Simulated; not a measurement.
# Phonon dispersion of ZrSi

ZrSi in the cubic space group Fm3̄m, with a = 5.342 Å. The phonons were computed with PBEsol by linear response on a 4 × 4 × 4 mesh of wavevectors (a plane-wave cutoff of 420 eV and 16 × 16 × 16 k-points), at the computed lattice constants. Acoustic and optical branches have colours of their own. The density of states beside it is slightly smoothed.

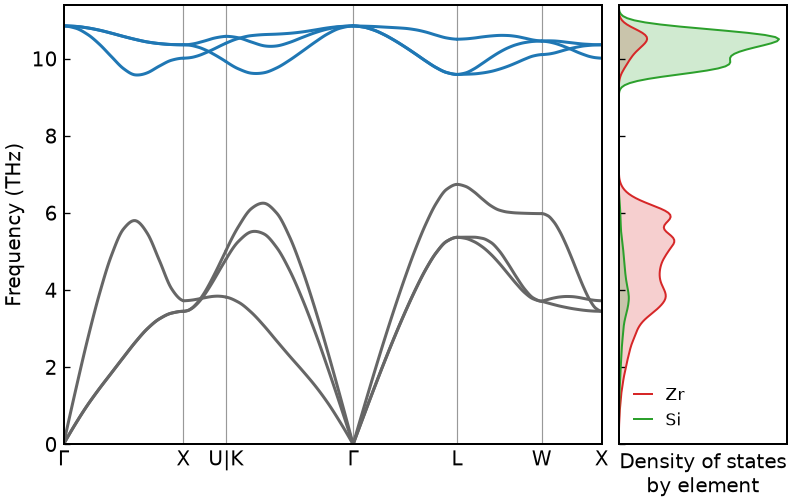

## Read from the plot

1. What do the slopes of the acoustic branches at Γ tell?
2. Which of the acoustic branches coincide along a line from Γ?
3. What is the highest frequency on the path, in THz and in meV?
4. What is the widest gap in the spectrum on these lines?

## Answers

1. The slopes of the acoustic branches next to Γ give speeds of sound towards X of 2.8 km/s for the two transverse waves and 7.4 km/s for the longitudinal one.
2. Along Γ–X, for example, the two lowest branches coincide: they are the transverse acoustic pair, which reaches 3.45 THz at X.
3. 10.85 THz, which is 44.9 meV.
4. It runs from 6.74 to 9.58 THz, with three branches below it.

Under the gap Zr carries about 90 % of the kinetic energy, over it Si carries about 90 %.

This is a hypothetical crystal: its structure was drawn up for calculations, not measured.

Cost of the run (DFPT phonons, PBEsol, ZrSi, 2 atoms, k-mesh 16×16×16, cutoff 420 eV, q-mesh 4×4×4): 5 min of wall time on 4 threads of Arm Neoverse V2, shared host.
